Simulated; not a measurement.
**Run report: SiN₂H₆, geometry relaxation (part 1 of 2)**

The run: geometry relaxation of SiN₂H₆. Method and program: PBE/def2-SVP, RKS.

The geometry comes from this level: PBE0-D4/def2-TZVP. Figures and captions count atoms from 1; the log counts them from 0 in places.

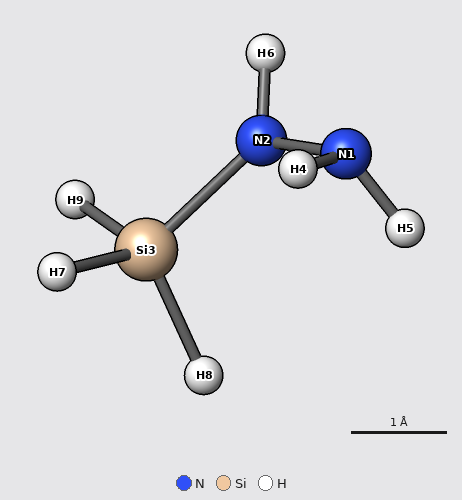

The structure as given in the input (ball-and-stick view, seen at a tilt; atoms are numbered from 1 in the order of the input). Bond lengths as drawn: H–N 1.00 to 1.01 Å, H–Si 1.49 Å, N–N 1.41 Å and N–Si 1.71 Å.

## Results in brief

| quantity | value |
| --- | --- |
| outcome | converged |
| total energy | −402.101519 hartree |
| basis functions | 76 |
| largest force | 0.001 eV/Å |
| SCF solution under orbital rotations | stable |
| HOMO | −5.31 eV |
| LUMO | 0.01 eV |
| dipole moment | 0.41 D |
| hardware | 1 thread of Intel Xeon (Granite Rapids), 16 GiB of memory available, shared host |
| wall time | 17 s |
| peak memory | 0.15 GiB |

## Input file
```yaml
crystal:
  periodic: [false, false, false]
  atoms:
    - symbol: "N"
      position_ang: [-0.558800, 0.925000, -1.203100]
    - symbol: "N"
      position_ang: [-0.285500, 0.708200, 0.159700]
    - symbol: Si
      position_ang: [0.408400, -0.736600, 0.767500]
    - symbol: H
      position_ang: [0.267900, 0.761300, -1.767500]
    - symbol: H
      position_ang: [-1.290500, 0.297600, -1.515600]
    - symbol: H
      position_ang: [-0.377500, 1.549300, 0.701800]
    - symbol: H
      position_ang: [1.729200, -1.040000, 0.139600]
    - symbol: H
      position_ang: [-0.469800, -1.907300, 0.484500]
    - symbol: H
      position_ang: [0.576500, -0.557300, 2.233000]
basis:
  gaussian:
    orbitals: def2-SVP
hamiltonian:
  xc: {name: PBE}
relax:
  f_tol: 0.002
output:
  orbitals: {seedname: orbitals}
```

Launched with:
```bash
dft run run.yaml --threads 1 --pin off --max-ram 3480MiB --events-out events.jsonl --progress --plain --runs-dir runs
```

## The program's output
```
The last accepted step is kept in runs//last_step.txt (removed where the run ends without a failure and the disk answers)
Functional definition: PBE
  name "PBE"
  parameter kappa = 0.804
  parameter beta = 0.06672455060314922
  exchange = pbe_x(kappa = kappa, mu = beta*pi^2/3)
  correlation = pbe_c(beta = beta)
888 factors; their error is unknown
mean field evaluation 1: about -10934.4920 eV, gradient 5.8e1 eV
mean field evaluation 2: about -10908.5119 eV, gradient 1.2e2 eV
mean field evaluation 4: about -10941.7099 eV, gradient 4.8e0 eV
mean field evaluation 8: about -10941.6966 eV, gradient 3.0e-1 eV
mean field evaluation 16: about -10941.6968 eV, gradient 1.1e-5 eV
mean field -10941.69676296 eV, -402.0999394903 hartree, gradient 1.1e-5 eV, S^2 0.000000; 0 other end points of the search recorded, 0 dependent functions left out
the calculation of the forces begins
reference -10941.69679786 eV, -402.0999407727 hartree; 17, 17 occupied and 59, 59 virtual orbitals, 888 factors
relax step   1: F+E_penalty+E_count = -10941.69676296 eV  Δ(F+E_penalty+E_count) = +0.000e0 eV  max|allowed force component| = 6.037e-1 eV/Å  Δτ_max = 0.0000 Å  (25 SCF iters, accepted)
these checks for a lower state are left out or cut short: starts, cluster_reference, orbital_swaps, neighbouring_geometries, increment
888 factors; their error is unknown
mean field -10941.73367105 eV, -402.1012958376 hartree, gradient 1.6e-5 eV, S^2 0.000000; 0 other end points of the search recorded, 0 dependent functions left out
[... from here on the field's lines of each further geometry are left out, up to the last ...]
relax step   2: F+E_penalty+E_count = -10941.73367105 eV  Δ(F+E_penalty+E_count) = -3.691e-2 eV  max|allowed force component| = 2.551e-1 eV/Å  Δτ_max = 0.0264 Å  (28 SCF iters, accepted)
relax step   3: F+E_penalty+E_count = -10941.73913802 eV  Δ(F+E_penalty+E_count) = -5.467e-3 eV  max|allowed force component| = 7.949e-2 eV/Å  Δτ_max = 0.0107 Å  (28 SCF iters, accepted)
relax step   4: F+E_penalty+E_count = -10941.73954407 eV  Δ(F+E_penalty+E_count) = -4.061e-4 eV  max|allowed force component| = 1.413e-2 eV/Å  Δτ_max = 0.0131 Å  (28 SCF iters, accepted)
relax step   5: F+E_penalty+E_count = -10941.73960856 eV  Δ(F+E_penalty+E_count) = -6.449e-5 eV  max|allowed force component| = 2.206e-2 eV/Å  Δτ_max = 0.0142 Å  (28 SCF iters, accepted)
relax step   6: F+E_penalty+E_count = -10941.73967968 eV  Δ(F+E_penalty+E_count) = -7.111e-5 eV  max|allowed force component| = 1.797e-2 eV/Å  Δτ_max = 0.0088 Å  (29 SCF iters, accepted)
relax step   7: F+E_penalty+E_count = -10941.73969350 eV  Δ(F+E_penalty+E_count) = -1.382e-5 eV  max|allowed force component| = 2.668e-3 eV/Å  Δτ_max = 0.0042 Å  (29 SCF iters, accepted)
relax step   8: F+E_penalty+E_count = -10941.73969665 eV  Δ(F+E_penalty+E_count) = -3.155e-6 eV  max|allowed force component| = 2.514e-3 eV/Å  Δτ_max = 0.0039 Å  (29 SCF iters, accepted)
relax step   9: F+E_penalty+E_count = -10941.73969883 eV  Δ(F+E_penalty+E_count) = -2.184e-6 eV  max|allowed force component| = 1.836e-3 eV/Å  Δτ_max = 0.0021 Å  (29 SCF iters, accepted)
relax step  10: F+E_penalty+E_count = -10941.73970219 eV  Δ(F+E_penalty+E_count) = -3.357e-6 eV  max|allowed force component| = 2.593e-3 eV/Å  Δτ_max = 0.0045 Å  (29 SCF iters, accepted)
relax step  11: F+E_penalty+E_count = -10941.73970534 eV  Δ(F+E_penalty+E_count) = -3.150e-6 eV  max|allowed force component| = 7.231e-3 eV/Å  Δτ_max = 0.0068 Å  (29 SCF iters, accepted)
relax step  12: F+E_penalty+E_count = -10941.73970725 eV  Δ(F+E_penalty+E_count) = -1.910e-6 eV  max|allowed force component| = 9.815e-3 eV/Å  Δτ_max = 0.0058 Å  (29 SCF iters, accepted)
relax step  13: F+E_penalty+E_count = -10941.73970894 eV  Δ(F+E_penalty+E_count) = -1.684e-6 eV  max|allowed force component| = 8.805e-3 eV/Å  Δτ_max = 0.0025 Å  (29 SCF iters, accepted)
relax step  14: F+E_penalty+E_count = -10941.73971022 eV  Δ(F+E_penalty+E_count) = -1.287e-6 eV  max|allowed force component| = 4.687e-3 eV/Å  Δτ_max = 0.0005 Å  (17 SCF iters, accepted)
relax step  15: F+E_penalty+E_count = -10941.73971085 eV  Δ(F+E_penalty+E_count) = -6.223e-7 eV  max|allowed force component| = 4.786e-4 eV/Å  Δτ_max = 0.0006 Å  (19 SCF iters, accepted)
relax step  16: F+E_penalty+E_count = -10941.73971129 eV  Δ(F+E_penalty+E_count) = -4.455e-7 eV  max|allowed force component| = 1.169e-3 eV/Å  Δτ_max = 0.0033 Å  (28 SCF iters, accepted)
relax step  17: F+E_penalty+E_count = -10941.73971158 eV  Δ(F+E_penalty+E_count) = -2.881e-7 eV  max|allowed force component| = 3.106e-3 eV/Å  Δτ_max = 0.0053 Å  (29 SCF iters, accepted)
relax step  18: F+E_penalty+E_count = -10941.73971173 eV  Δ(F+E_penalty+E_count) = -1.472e-7 eV  max|allowed force component| = 2.458e-3 eV/Å  Δτ_max = 0.0016 Å  (29 SCF iters, accepted)
the calculation of the forces begins
reference -10941.73974731 eV, -402.1015191360 hartree; 17, 17 occupied and 59, 59 virtual orbitals, 888 factors
relax step  19: F+E_penalty+E_count = -10941.73971183 eV  Δ(F+E_penalty+E_count) = -1.044e-7 eV  max|allowed force component| = 9.963e-4 eV/Å  Δτ_max = 0.0005 Å  (19 SCF iters, accepted)
```

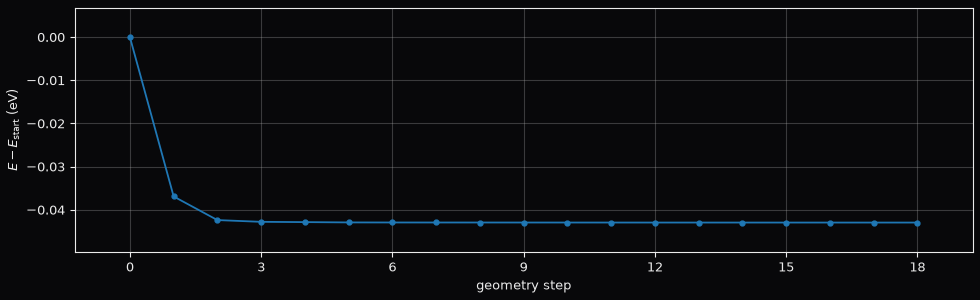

Progress of the relaxation, step by step (the first geometry is step 0 here and step 1 in the log).

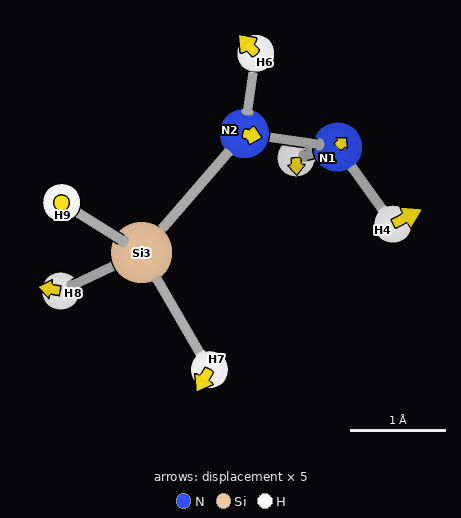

The starting structure with the displacements as yellow arrows, magnified 5 times (ball-and-stick view, seen at a tilt). The two geometries are laid on each other by the best rigid fit. After 18 geometry steps the energy has fallen by 0.043 eV. Largest force component: 0.6 eV/Å at the start, 0.001 eV/Å at the end. The largest move after the best rigid fit is that of H4, 0.074 Å. By element the largest moves are H 0.074 Å, N 0.044 Å, Si 0.014 Å. Distances before and after: N2–Si3 1.714 → 1.741 Å, Si3–H7 1.494 → 1.513 Å, N1–H4 1.014 → 1.031 Å, N2–H6 1.005 → 1.022 Å. (Atoms are counted from 1 in the order of the input.)

```
888 factors; their error is unknown
mean field -10941.73971183 eV, -402.1015178322 hartree, gradient 1.5e-5 eV, S^2 0.000000; 1 other end points of the search recorded, 0 dependent functions left out
the calculation of the forces begins
reference -10941.73974731 eV, -402.1015191360 hartree; 17, 17 occupied and 59, 59 virtual orbitals, 888 factors
Total energy: -10941.73974731 eV, -402.1015191360 hartree
Atom 0 at    -0.569868     0.951608    -1.214906 Å, force    -0.000041     0.000313     0.000053 eV/Å
Atom 1 at    -0.252895     0.731963     0.141541 Å, force     0.000099     0.000574     0.000996 eV/Å
Atom 2 at     0.414669    -0.746941     0.773912 Å, force    -0.000335     0.000230    -0.000399 eV/Å
Atom 3 at     0.264807     0.824339    -1.806842 Å, force    -0.000069    -0.000124     0.000076 eV/Å
Atom 4 at    -1.272345     0.268485    -1.535503 Å, force     0.000039    -0.000117    -0.000101 eV/Å
Atom 5 at    -0.432876     1.548399     0.728766 Å, force     0.000093    -0.000676    -0.000792 eV/Å
Atom 6 at     1.740054    -1.097873     0.134763 Å, force    -0.000061    -0.000127     0.000044 eV/Å
Atom 7 at    -0.491784    -1.931259     0.523909 Å, force     0.000248    -0.000036     0.000070 eV/Å
Atom 8 at     0.600137    -0.548520     2.254260 Å, force     0.000025    -0.000035     0.000052 eV/Å
Dipole moment:    -0.006458    -0.014157    -0.083353 e Å
```

## Trajectory as extended XYZ (Å, eV, eV/Å), 19 frames, from step=1 to step=19
```
9
Properties=species:S:1:pos:R:3:forces:R:3 step=1 energy=-10941.69676
N    -0.5588    0.9250   -1.2031   -0.1122   0.5650   0.4213
N    -0.2855    0.7082    0.1597   -0.2122   0.1027  -0.4818
Si    0.4084   -0.7366    0.7675    0.1327  -0.2857   0.1313
H     0.2679    0.7613   -1.7675    0.5203  -0.1366  -0.4392
H    -1.2905    0.2976   -1.5156   -0.4669  -0.4374  -0.2822
H    -0.3775    1.5493    0.7018   -0.0578   0.6037   0.4813
H     1.7292   -1.0400    0.1396    0.3259  -0.1161  -0.1285
H    -0.4698   -1.9073    0.4845   -0.1805  -0.3112  -0.0493
H     0.5765   -0.5573    2.2330    0.0507   0.0156   0.3471
9
Properties=species:S:1:pos:R:3:forces:R:3 step=2 energy=-10941.73367
N    -0.5647    0.9349   -1.2101   -0.0447   0.2217   0.1793
N    -0.2856    0.7199    0.1562   -0.1297   0.1703  -0.2551
Si    0.4095   -0.7380    0.7702    0.1263  -0.2416   0.1239
H     0.2685    0.7721   -1.7861    0.1339  -0.0681  -0.1304
H    -1.3009    0.2964   -1.5275   -0.1056  -0.1470  -0.0928
H    -0.3845    1.5676    0.7102   -0.0065   0.1321   0.1417
H     1.7452   -1.0600    0.1459    0.0794  -0.0154  -0.0378
H    -0.4691   -1.9284    0.4907   -0.0605  -0.0664  -0.0171
H     0.5814   -0.5643    2.2505    0.0073   0.0143   0.0883
9
Properties=species:S:1:pos:R:3:forces:R:3 step=3 energy=-10941.73914
N    -0.5689    0.9422   -1.2130   -0.0150   0.0512   0.0538
N    -0.2842    0.7256    0.1528   -0.0306   0.0513  -0.0795
Si    0.4128   -0.7428    0.7728    0.0316  -0.0519   0.0475
H     0.2666    0.7780   -1.7943   -0.0028  -0.0228  -0.0107
H    -1.3003    0.2908   -1.5320    0.0157  -0.0193  -0.0149
H    -0.3880    1.5726    0.7153    0.0102  -0.0214   0.0130
H     1.7535   -1.0667    0.1466   -0.0129   0.0014   0.0028
H    -0.4748   -1.9338    0.4931    0.0059   0.0087  -0.0016
H     0.5831   -0.5656    2.2585   -0.0021   0.0028  -0.0104
9
Properties=species:S:1:pos:R:3:forces:R:3 step=4 energy=-10941.73954
N    -0.5734    0.9464   -1.2133    0.0095   0.0026  -0.0092
N    -0.2812    0.7264    0.1492   -0.0011   0.0117   0.0141
Si    0.4134   -0.7434    0.7745    0.0073  -0.0140   0.0003
H     0.2625    0.7885   -1.7971   -0.0045   0.0015   0.0011
H    -1.2920    0.2808   -1.5339   -0.0052   0.0022   0.0027
H    -0.3874    1.5687    0.7179   -0.0034  -0.0054  -0.0038
H     1.7516   -1.0714    0.1470   -0.0006  -0.0035   0.0027
H    -0.4780   -1.9311    0.4961    0.0021  -0.0052   0.0008
H     0.5845   -0.5648    2.2595   -0.0042   0.0101  -0.0088
9
Properties=species:S:1:pos:R:3:forces:R:3 step=5 energy=-10941.73961
N    -0.5754    0.9487   -1.2133    0.0028   0.0032  -0.0016
N    -0.2690    0.7282    0.1460    0.0008  -0.0217  -0.0091
Si    0.4163   -0.7458    0.7726   -0.0091   0.0221   0.0212
H     0.2554    0.7934   -1.8045    0.0033   0.0032  -0.0023
H    -1.2954    0.2819   -1.5282   -0.0040   0.0008   0.0005
H    -0.3901    1.5645    0.7202   -0.0009   0.0019   0.0036
H     1.7572   -1.0801    0.1568    0.0075  -0.0024  -0.0074
H    -0.4760   -1.9326    0.4926   -0.0026  -0.0018  -0.0003
H     0.5770   -0.5580    2.2576    0.0022  -0.0053  -0.0046
```
